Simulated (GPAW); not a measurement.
# Screening of a field by 1T-CdBr2 monolayer, part 2 of 2

Wanted: the out-of-plane polarisability of 1T-CdBr2 monolayer.

GPAW 26.7.0; GPAW, PAW setups; layer in a repeated cell with vacuum, relaxation of atoms and in-plane cell (the session's first sound run).

So far. Step 9 (Field on): The dipole is now 0.0722 e Å, against -2.9e-4 in the run without a field.

### 10. Field on

Level of this step: GPAW, PAW setups; slab in vacuum (GPAW).

run.py reads:

```python
import json
import numpy as np
from ase import Atoms
from gpaw import GPAW, PW
from gpaw.external import ConstantElectricField

slab = Atoms(
    ['Br', 'Cd', 'Br'],
    positions=[
        [2.02820, 1.17098, 8.00000],
        [-0.00000, 0.00000, 9.56899],
        [0.00000, 2.34196, 11.13798]],
    cell=[[4.05639, -0.0, 0.0], [-2.0282, 3.51293, 0.0], [0.0, 0.0, 19.138]],
    pbc=[True, True, False])

slab.calc = GPAW(mode=PW(400), xc='PBE', kpts={'size': (9, 9, 1), 'gamma': True},
                 occupations={'name': 'fermi-dirac', 'width': 0.05}, nbands='160%',
                 convergence={'density': 1e-05}, maxiter=200,
                 poissonsolver={'dipolelayer': 'xy'},
                 external=ConstantElectricField(0.3, [0, 0, 1]),
                 symmetry={'tolerance': 1e-3}, txt='slab.txt')
result = {}
energy = slab.get_potential_energy()
fermi = slab.calc.get_fermi_level()
v = slab.calc.get_electrostatic_potential().mean((0, 1)) - fermi
n = slab.calc.get_pseudo_density().mean((0, 1))
L = slab.cell[2, 2]
z = np.arange(len(v)) * L / len(v)
low, high = slab.positions[:, 2].min(), slab.positions[:, 2].max()
below, above = np.interp([low - 5.8, high + 5.8], z, v)
slopes = [np.interp(x, z, np.gradient(v, z)) for x in (low - 5.8, high + 5.8)]
eps = np.array([[slab.calc.get_eigenvalues(k, s) for k in range(len(slab.calc.get_ibz_k_points()))]
                for s in range(slab.calc.get_number_of_spins())]) - fermi
top, bottom = eps[eps < 0].max(), eps[eps > 0].min()
dipole = slab.get_dipole_moment()[2]
print(f'energy {energy:.4f} eV, Fermi level {fermi:.4f} eV, dipole {dipole:.5f} e A')
print(f'potential 5.8 A off the faces, from the Fermi level: lower {below:.4f} eV, upper {above:.4f} eV')
print(f'slope of the potential there: lower {slopes[0]:.5f}, upper {slopes[1]:.5f} eV/A')
print(f'nearest levels on the mesh: {top:.4f} and {bottom:.4f} eV')
print('magnetic moment', round(slab.get_magnetic_moment(), 3))
result.update(energy=energy, fermi=fermi, dipole=dipole, below=below, above=above, slopes=slopes, edges=[top, bottom],
              z=z.tolist(), v=v.tolist(), n=n.tolist(), positions=slab.positions.tolist(),
              forces=slab.get_forces(apply_constraint=False).tolist(), moments=slab.get_magnetic_moments().tolist())
json.dump(result, open('result.json', 'w'))
```

The run is started by

```
$ OMP_NUM_THREADS=1 OPENBLAS_NUM_THREADS=1 python run.py
```

What it wrote:

```text
energy -6.7254 eV, Fermi level -2.6174 eV, dipole 0.10838 e A
potential 5.8 A off the faces, from the Fermi level: lower 6.1034 eV, upper 4.7271 eV
slope of the potential there: lower 0.00001, upper -0.00003 eV/A
nearest levels on the mesh: -1.8653 and 1.3488 eV
magnetic moment 0.0
```

Run time: 18 s. Hardware: 1 thread of AMD EPYC 9B45 (Zen 5), shared host; peak memory 0.3 GiB.

The electrostatic potential energy of an electron (without an applied field's), less the Fermi level, planar mean oscillates, so the rows of the table below give means over windows of 2 Å about each position, cut where the curve ends. Its maxima inside the range that stand out by 2 % of the span (Å: eV): 2.9: 6.10, 8.7: -2.19, 10.3: -2.59. Its minima: 8.0: -9.71, 9.6: -10.4, 11.2: -10.5.

The electrostatic potential energy of an electron (without an applied field's), less the Fermi level, planar mean by z; means over each step:

```csv
z (Å),"electrostatic potential energy of an electron (without an applied field's), less the Fermi level, planar mean (eV)"
0,5.97
2,6.10
4,6.10
6,5.82
8,-3.63
10,-6.40
12,-0.497
14,4.71
16,4.73
18,4.75
```

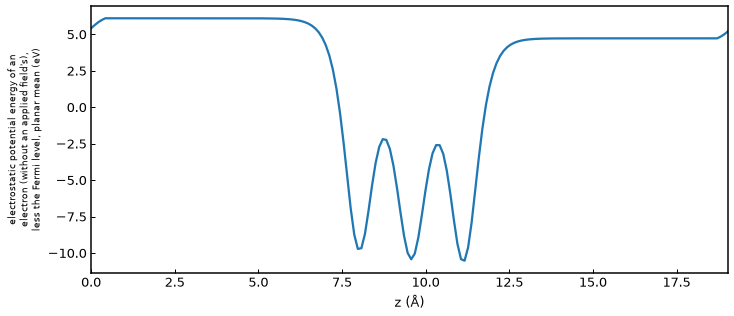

Electrostatic potential energy of an electron (without an applied field's), less the Fermi level, planar mean against z.

The dipole is now 0.108 e Å, against -2.9e-4 in the run without a field.

### 11. The series

The members are put on one axis.

This step: induced dipole against applied field (GPAW 26.7.0).

Table of dipole along the normal by field:

```csv
field (V/Å),dipole along the normal (e·Å)
-0.200,-0.0722
-0.100,-0.0361
-0.050,-0.0181
0.000,-2.9e-4
0.050,0.0181
0.100,0.0361
0.200,0.0722
0.300,0.108
```

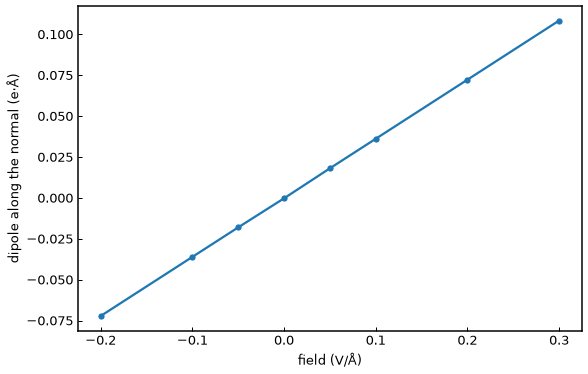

Dipole along the normal, plotted against field.

### 12. A changed run

One more run, with changed settings.

This step: GPAW, PAW setups; slab in vacuum (GPAW 26.7.0).

run.py, as its differences from that of step 10:

```diff
@@ -4,3 +4,2 @@
 from gpaw import GPAW, PW
-from gpaw.external import ConstantElectricField
 
@@ -16,6 +15,5 @@
 slab.calc = GPAW(mode=PW(400), xc='PBE', kpts={'size': (9, 9, 1), 'gamma': True},
-                 occupations={'name': 'fermi-dirac', 'width': 0.05}, nbands='160%',
-                 convergence={'density': 1e-05}, maxiter=200,
+                 occupations={'name': 'fermi-dirac', 'width': 0.05}, nbands='80%',
+                 convergence={'density': 1e-05}, maxiter=75,
                  poissonsolver={'dipolelayer': 'xy'},
-                 external=ConstantElectricField(0.3, [0, 0, 1]),
                  symmetry={'tolerance': 1e-3}, txt='slab.txt')
```

What it wrote:

```text
ValueError: Too few bands!  Electrons: 26.0, bands: 80%
```

Wall time 0.49 s (1 thread); peak memory 0.11 GiB.

The input was rejected at the start.

The program's message: “ValueError: Too few bands! Electrons: 26.0, bands: 80%”

The change that led to it: nbands = "80 % of the filled bands".

### 13. Results

```json
{
 "work function, both faces (Fermi level placed in the gap by the smearing)": "5.36 eV",
 "ionisation energy from the upper face (highest filled level on the mesh)": "7.29 eV",
 "electron affinity from the upper face (lowest empty Kohn-Sham level on the mesh)": "4.06 eV",
 "dipole along the normal": "-2.9e-4 e Å",
 "induced dipole per field": "0.361 e Å per V/Å",
 "out-of-plane polarisability per area, α/(ε0 A)": "4.59 Å"
}
```

What this shows: The field induces 0.361 e Å per V/Å, a polarisable thickness α/(ε0 A) of 4.59 Å beside 3.14 Å between the outermost nuclei. A perfect conductor would give the distance between its two image planes; a dielectric of thickness t gives t(1 - 1/ε). The levels nearest the Fermi level on the mesh lie 3.23 eV apart, so the slab is gapped there: the smearing puts the Fermi level inside the gap, and from either face the ionisation energy is the work function plus 1.9 eV. Both are Kohn-Sham levels on the mesh, and semilocal gaps are too small, so the affinity tends to come out too large and the ionisation energy too small. The induced dipole is linear in the field over this range. The small printed dipole stands for a step of 3.6 meV from the lower to the upper face, and the probes find 2.8 meV; values this small are near the numerical noise of both. The layer's cell and atoms come from the relaxation; spin-orbit coupling and temperature are left out.

[Logs are printed without paths, hosts, clocks, repeated set-up lines and the standing remarks that a program may print on its own settings, such as how far it seeks lower states.]

[Hosts, paths, dates, database ids (printed as entryN), source tags and the programs' standing remarks are cut or masked in the printed files.]
